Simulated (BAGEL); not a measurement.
**quartet C2H6BS at 3 levels**

Wanted: a comparison of 3 runs (UHF/3-21G, UHF/6-31G*, UHF/cc-pVDZ) of quartet C2H6BS. 

The calculation is run with BAGEL 1.2.2.

1 further run of the same task is left out (it didn't finish).

### Step 1. The system as given

The species is C2H6BS (10 atoms), meant as a quartet with charge 0. As SMILES of the parent species, `[CH2]B(C)S`. Geometry: relaxed at PBE0-D4/def2-TZVP. This is one conformer, not always the lowest. That shape belongs to the parent species and isn't relaxed for this state.

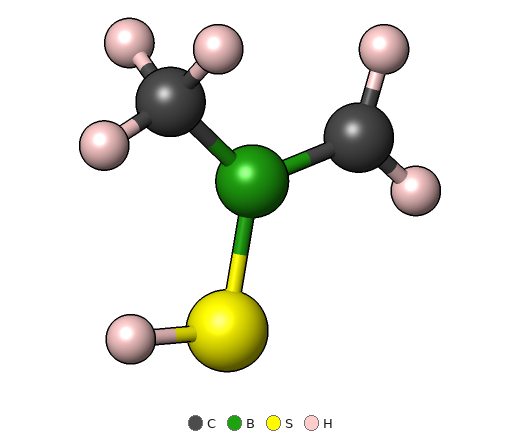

The structure, seen from a chosen angle (carbon dark grey, boron green, sulfur yellow, hydrogen pink).

### Step 2. The energy at UHF/3-21G (density fitting with qzvpp-jkfit) (run 1)

Contents of calc.json:

```json
{ "bagel" : [

{
  "title" : "molecule",
  "basis" : "3-21g",
  "df_basis" : "qzvpp-jkfit",
  "angstrom" : true,
  "geometry" : [
    { "atom" : "C", "xyz" : [      -1.347600,       0.728200,      -0.615700 ] },
    { "atom" : "B", "xyz" : [       0.025800,       0.124300,      -0.335600 ] },
    { "atom" : "C", "xyz" : [       0.392000,      -0.530200,       1.042800 ] },
    { "atom" : "S", "xyz" : [       1.179000,       0.205800,      -1.720200 ] },
    { "atom" : "H", "xyz" : [      -2.134400,       0.746700,       0.133900 ] },
    { "atom" : "H", "xyz" : [      -1.625600,       1.172700,      -1.567200 ] },
    { "atom" : "H", "xyz" : [      -0.198300,      -1.444600,       1.177900 ] },
    { "atom" : "H", "xyz" : [       0.112100,       0.129900,       1.870400 ] },
    { "atom" : "H", "xyz" : [       1.443700,      -0.796500,       1.159200 ] },
    { "atom" : "H", "xyz" : [       2.236400,      -0.387500,      -1.142600 ] }
  ]
},

{ "title" : "uhf", "nopen" : 3 },

{ "title" : "print", "file" : "orbitals.molden", "orbitals" : true }

]}
```

The run is started by

```sh
$ BAGEL_NUM_THREADS=1 BAGEL calc.json > calc.out
```

What it wrote:

```text
* using 1 threads per process

  ===============================================================
  ===============================================================

  *** Geometry ***

  { "atom" : "C", "xyz" : [     -2.546595,      1.376099,     -1.163504 ] },
  { "atom" : "B", "xyz" : [      0.048755,      0.234893,     -0.634192 ] },
  { "atom" : "C", "xyz" : [      0.740773,     -1.001933,      1.970606 ] },
[... 6 lines of this table left out ...]
  { "atom" : "H", "xyz" : [      4.226184,     -0.732269,     -2.159201 ] },

  Number of auxiliary basis functions:      461

  Since a DF basis is specified, we compute 2- and 3-index integrals:
    o Being stored without compression. Storage requirement is 0.010 GB

  Number of basis functions:       52
  Number of electrons      :       39

    * METHOD: MOLECULE                             0.16

  *** Open-shell HF ***

  === Nuclear Repulsion ===
   136.1614714340

      * DIIS with orbital gradients will be used.

  === UHF iteration (3-21g) ===
      0       -498.54323917          0.03843824           0.06
      1       -498.64786411          0.01160891           0.06
      2       -498.66025870          0.00514273           0.06
[... 22 lines of this table left out ...]
     25       -498.66337694          0.00000001           0.06
    * SCF iteration converged.

    * S^2 (UHF) is 3.7742

    * Permanent dipole moment:
           (   -1.305342,     0.171116,     0.910018) a.u.

    * METHOD: UHF                                  1.67

    * METHOD: PRINT                                0.01

  ===============================================================
```

Run time: 2 s. Hardware: 1 thread of Arm Neoverse V1, shared host; peak memory 0.081 GiB.

### Step 3. A single-point energy at UHF/6-31G(d) (density fitting with qzvpp-jkfit, spherical functions) (run 2)

Contents of hf.json:

```json
{ "bagel": [

{
  "title": "molecule",
  "basis": "6-31gs.json",
  "df_basis": "qzvpp-jkfit",
  "angstrom": true,
  "geometry": [
    { "atom": "C", "xyz": [      -1.347600,       0.728200,      -0.615700 ] },
    { "atom": "B", "xyz": [       0.025800,       0.124300,      -0.335600 ] },
    { "atom": "C", "xyz": [       0.392000,      -0.530200,       1.042800 ] },
    { "atom": "S", "xyz": [       1.179000,       0.205800,      -1.720200 ] },
    { "atom": "H", "xyz": [      -2.134400,       0.746700,       0.133900 ] },
    { "atom": "H", "xyz": [      -1.625600,       1.172700,      -1.567200 ] },
    { "atom": "H", "xyz": [      -0.198300,      -1.444600,       1.177900 ] },
    { "atom": "H", "xyz": [       0.112100,       0.129900,       1.870400 ] },
    { "atom": "H", "xyz": [       1.443700,      -0.796500,       1.159200 ] },
    { "atom": "H", "xyz": [       2.236400,      -0.387500,      -1.142600 ] }
  ]
},

{ "title": "uhf", "nopen": 3 },

{ "title": "print", "file": "orbitals.molden", "orbitals": true }

]}
```

The basis set 6-31G* is read from a file made from the Basis Set Exchange's data (not shown).

The run is started by

```sh
$ BAGEL_NUM_THREADS=1 BAGEL hf.json > hf.out
```

What it wrote:

```text
* using 1 threads per process

  ===============================================================
  ===============================================================

  *** Geometry ***

  { "atom" : "C", "xyz" : [     -2.546595,      1.376099,     -1.163504 ] },
  { "atom" : "B", "xyz" : [      0.048755,      0.234893,     -0.634192 ] },
  { "atom" : "C", "xyz" : [      0.740773,     -1.001933,      1.970606 ] },
[... 6 lines of this table left out ...]
  { "atom" : "H", "xyz" : [      4.226184,     -0.732269,     -2.159201 ] },

  Number of auxiliary basis functions:      461

  Since a DF basis is specified, we compute 2- and 3-index integrals:
    o Being stored without compression. Storage requirement is 0.019 GB

  Number of basis functions:       72
  Number of electrons      :       39

    * METHOD: MOLECULE                             0.21

  *** Open-shell HF ***

  === Nuclear Repulsion ===
   136.1614714340

      * DIIS with orbital gradients will be used.

  === UHF iteration (6-31gs.json) ===
      0       -501.02156786          0.03571189           0.09
      1       -501.17166874          0.01338026           0.09
      2       -501.19412114          0.00581007           0.09
[... 25 lines of this table left out ...]
     28       -501.19925498          0.00000001           0.09
    * SCF iteration converged.

    * S^2 (UHF) is 3.7802

    * Permanent dipole moment:
           (   -1.260808,     0.113865,     0.995249) a.u.

    * METHOD: UHF                                  2.68

    * METHOD: PRINT                                0.01

  ===============================================================
```

Wall time 3.3 s (1 thread of Arm Neoverse V1, shared host); peak memory 0.099 GiB.

### Step 4. A single-point energy at UHF/cc-pVDZ (density fitting with qzvpp-jkfit) (run 3)

Contents of input.json:

```json
{ "bagel": [

{
  "title": "molecule",
  "basis": "cc-pvdz.json",
  "df_basis": "qzvpp-jkfit",
  "angstrom": true,
  "geometry": [
    { "atom": "C", "xyz": [      -1.347600,       0.728200,      -0.615700 ] },
    { "atom": "B", "xyz": [       0.025800,       0.124300,      -0.335600 ] },
    { "atom": "C", "xyz": [       0.392000,      -0.530200,       1.042800 ] },
    { "atom": "S", "xyz": [       1.179000,       0.205800,      -1.720200 ] },
    { "atom": "H", "xyz": [      -2.134400,       0.746700,       0.133900 ] },
    { "atom": "H", "xyz": [      -1.625600,       1.172700,      -1.567200 ] },
    { "atom": "H", "xyz": [      -0.198300,      -1.444600,       1.177900 ] },
    { "atom": "H", "xyz": [       0.112100,       0.129900,       1.870400 ] },
    { "atom": "H", "xyz": [       1.443700,      -0.796500,       1.159200 ] },
    { "atom": "H", "xyz": [       2.236400,      -0.387500,      -1.142600 ] }
  ]
},

{ "title": "uhf", "nopen": 3 },

{ "title": "print", "file": "orbitals.molden", "orbitals": true }

]}
```

The basis set cc-pVDZ is read from a file made from the Basis Set Exchange's data (not shown).

The run is started by

```sh
$ BAGEL_NUM_THREADS=1 BAGEL input.json > input.out
```

What it wrote:

```text
* using 1 threads per process

  ===============================================================
  ===============================================================

  *** Geometry ***

  { "atom" : "C", "xyz" : [     -2.546595,      1.376099,     -1.163504 ] },
  { "atom" : "B", "xyz" : [      0.048755,      0.234893,     -0.634192 ] },
  { "atom" : "C", "xyz" : [      0.740773,     -1.001933,      1.970606 ] },
[... 6 lines of this table left out ...]
  { "atom" : "H", "xyz" : [      4.226184,     -0.732269,     -2.159201 ] },

  Number of auxiliary basis functions:      461

  Since a DF basis is specified, we compute 2- and 3-index integrals:
    o Being stored without compression. Storage requirement is 0.030 GB

  Number of basis functions:       90
  Number of electrons      :       39

    * METHOD: MOLECULE                             0.23

  *** Open-shell HF ***

  === Nuclear Repulsion ===
   136.1614714340

      * DIIS with orbital gradients will be used.

  === UHF iteration (cc-pvdz.json) ===
      0       -500.99442662          0.03515578           0.11
      1       -501.19240987          0.01573791           0.11
      2       -501.22833818          0.00726666           0.11
[... 26 lines of this table left out ...]
     29       -501.23769274          0.00000001           0.12
    * SCF iteration converged.

    * S^2 (UHF) is 3.7799

    * Permanent dipole moment:
           (   -1.206640,     0.124753,     0.960439) a.u.

    * METHOD: UHF                                  3.62

    * METHOD: PRINT                                0.02

  ===============================================================
```

Run time: 4.2 s. Hardware: 1 thread of Arm Neoverse V1, shared host; peak memory 0.12 GiB.

### Step 5. Overview of the runs

| run | level | energy (Eh) | dipole moment (D) | ⟨S²⟩ | wall time |
| --- | --- | --- | --- | --- | --- |
| 1 | UHF/3-21G (density fitting with qzvpp-jkfit) | -498.663377 | 4.07 | 3.774 | 2 s |
| 2 | UHF/6-31G* (density fitting with qzvpp-jkfit, spherical functions) | -501.199255 | 4.09 | 3.780 | 3.3 s |
| 3 | UHF/cc-pVDZ (density fitting with qzvpp-jkfit) | -501.237693 | 3.93 | 3.780 | 4.2 s |

### Step 6. What came out

```
            quantity          value
 run 3: total energy  -501.23769 Eh
run 3: dipole moment         3.93 D
         run 3: ⟨S²⟩          3.780
```

What this shows: The dipole moment (its size) runs from 3.93 D (UHF/cc-pVDZ) to 4.09 D (UHF/6-31G*). All runs together took 9.5 s, the longest 4.2 s.
